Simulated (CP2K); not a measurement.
# C2H3ClF2O (SMILES COC(F)(F)Cl) at IPEA1-xTB

Aim: the energy change on altering one bond length of C2H3ClF2O at IPEA1-xTB, from 2 runs. 

Program for the calculation: CP2K 2026.2.

### Step 1. The system as given

C2H3ClF2O has 9 atoms, charge 0, and is taken as a singlet. As SMILES, `COC(F)(F)Cl`. The coordinates come from a GFN2-xTB relaxation.

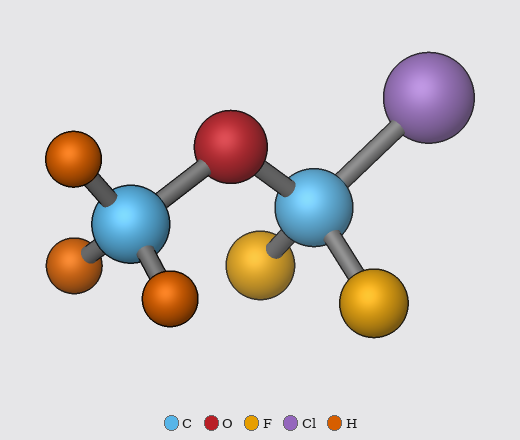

The structure, seen from a chosen angle (carbon blue, oxygen red, fluorine amber, chlorine purple, hydrogen orange).

### Step 2. Energy and forces at IPEA1-xTB

The input, qs.inp:

```
&FORCE_EVAL
    METHOD QS
    &DFT
        &QS
            METHOD XTB
            EPS_DEFAULT 1.0E-10
            &XTB
                GFN_TYPE TBLITE
                &TBLITE
                    METHOD IPEA1
                &END
                CHECK_ATOMIC_CHARGES F
            &END
        &END
        &POISSON
            PERIODIC NONE
            POISSON_SOLVER ANALYTIC
        &END
        &SCF
            SCF_GUESS ATOMIC
            EPS_SCF 1.0E-06
            MAX_SCF 150
            ADDED_MOS 4
            &DIAGONALIZATION
                ALGORITHM STANDARD
            &END
            &MIXING
                METHOD DIRECT_P_MIXING
                ALPHA 0.4
            &END
        &END
        &PRINT
            &MOMENTS
                PERIODIC F
                REFERENCE COM
                MAX_MOMENT 1
            &END
            &MO ON
                ENERGIES T
                OCCUPATION_NUMBERS T
                NDIGITS 6
                &EACH
                    QS_SCF 0
                &END
                ADD_LAST NUMERIC
            &END
            &HIRSHFELD OFF
            &END
        &END
    &END
    &SUBSYS
        &CELL
            ABC 18.9 20 18.1
            PERIODIC NONE
        &END
        &COORD
            C      0.583700    -1.100440    -0.052700
            O      0.138440    -0.001580     0.760460
            C     -0.496670     0.959270     0.114330
            F     -1.607890     0.525920    -0.529130
            F      0.247590     1.524390    -0.866940
            Cl    -0.960910     2.213560     1.271300
            H     -0.268360    -1.597310    -0.519440
            H      1.083010    -1.772430     0.638000
            H      1.281100    -0.751380    -0.815870
        &END
        &TOPOLOGY
            &CENTER_COORDINATES
            &END
        &END
    &END
    &PRINT
        &FORCES ON
        &END
    &END
&END

&GLOBAL
    PROJECT_NAME qs
    RUN_TYPE ENERGY_FORCE
    PRINT_LEVEL MEDIUM
&END
```

On the command line:

```sh
$ OMP_NUM_THREADS=1 cp2k.psmp -i qs.inp -o qs.out
```

Standard output, shortened:

```text
CP2K| version string:                                       CP2K version 2026.2
[...]
 GLOBAL| Method name                                                        CP2K
[...]
 GLOBAL| Run type                                                   ENERGY_FORCE
[...]
  *** SCF run converged in    20 steps ***
[...]
```

Wall time 0.34 s (1 thread of Arm Neoverse V1, shared host).

### Step 3. The distorted shape

The input, gas.inp:

```
&FORCE_EVAL
 METHOD QS
 &DFT
  ! Quickstep
  &QS
   METHOD XTB
   EPS_DEFAULT 1.0E-10
   &XTB
    GFN_TYPE TBLITE
    &TBLITE
     METHOD IPEA1
    &END TBLITE
    CHECK_ATOMIC_CHARGES F
   &END XTB
  &END QS
  &POISSON
   PERIODIC NONE
   POISSON_SOLVER ANALYTIC
  &END POISSON
  &SCF
   SCF_GUESS ATOMIC
   EPS_SCF 1.0E-06
   MAX_SCF 150
   ADDED_MOS 4
   &DIAGONALIZATION
    ALGORITHM STANDARD
   &END DIAGONALIZATION
   &MIXING
    METHOD DIRECT_P_MIXING
    ALPHA 0.4
   &END MIXING
  &END SCF
  &PRINT
   &MOMENTS
    PERIODIC F
    REFERENCE COM
    MAX_MOMENT 1
   &END MOMENTS
   &MO ON
    ENERGIES T
    OCCUPATION_NUMBERS T
    NDIGITS 6
    &EACH
     QS_SCF 0
    &END EACH
    ADD_LAST NUMERIC
   &END MO
   &HIRSHFELD OFF
   &END HIRSHFELD
  &END PRINT
 &END DFT
 &SUBSYS
  ! box in angstrom
  &CELL
   ABC 18.9 20.1 18.1
   PERIODIC NONE
  &END CELL
  &COORD
   C      1.094912    -0.802332     0.227331
   O      0.649652     0.296528     1.040491
   C      0.014542     1.257378     0.394361
   F     -1.096678     0.824028    -0.249099
   F      0.758802     1.822498    -0.586909
   Cl    -0.449698     2.511668     1.551331
   H     -0.268360    -1.597310    -0.519440
   H      1.594222    -1.474322     0.918031
   H      1.792312    -0.453272    -0.535839
  &END COORD
  &TOPOLOGY
   &CENTER_COORDINATES
   &END CENTER_COORDINATES
  &END TOPOLOGY
 &END SUBSYS
 &PRINT
  &FORCES ON
  &END FORCES
 &END PRINT
&END FORCE_EVAL

&GLOBAL
 PROJECT gas
 RUN_TYPE ENERGY_FORCE
 PRINT_LEVEL MEDIUM
&END GLOBAL
```

On the command line:

```sh
$ OMP_NUM_THREADS=1 cp2k.psmp gas.inp > gas.out
```

Standard output, shortened:

```text
CP2K| version string:                                       CP2K version 2026.2
[...]
 GLOBAL| Method name                                                        CP2K
[...]
 GLOBAL| Run type                                                   ENERGY_FORCE
[...]
  *** SCF run converged in    17 steps ***
[...]
```

Wall time 0.3 s (1 thread of Arm Neoverse V1, shared host).

### Step 4. What came out

At IPEA1-xTB:

```
                                                         quantity         value
                                        first shape: total energy  -26.46609 Eh
           first shape: dipole moment (from atomic charges alone)        2.02 D
                                         first shape: HOMO energy     -13.42 eV
                                         first shape: LUMO energy      -6.77 eV
                                       first shape: HOMO–LUMO gap       6.65 eV
                            first shape: largest force on an atom    1.697 eV/Å
                                    distorted shape: total energy  -26.34080 Eh
       distorted shape: dipole moment (from atomic charges alone)        1.87 D
                                     distorted shape: HOMO energy     -12.79 eV
                                     distorted shape: LUMO energy      -7.18 eV
                                   distorted shape: HOMO–LUMO gap       5.62 eV
                        distorted shape: largest force on an atom    5.739 eV/Å
energy change with the C1–H7 bond stretched from 1.091 to 1.746 Å      3.409 eV
```

**Reading.** One bond (distorted shape) is far stretched, which a spin-restricted single reference describes badly. With the C1–H7 bond stretched from 1.091 to 1.746 Å the energy rises by 3.41 eV (329 kJ/mol). The first shape isn't relaxed at this level, so the change isn't measured from a minimum. A restricted reference can't describe the breaking bond well at this length. The largest force (first shape) is 1.70 eV/Å: the shape isn't a stationary point for this species at this level. Mulliken charges (first shape) run from -0.22 on O2 to +0.35 on C3. Mulliken charges (distorted shape) run from -0.20 on O2 to +0.35 on C3.
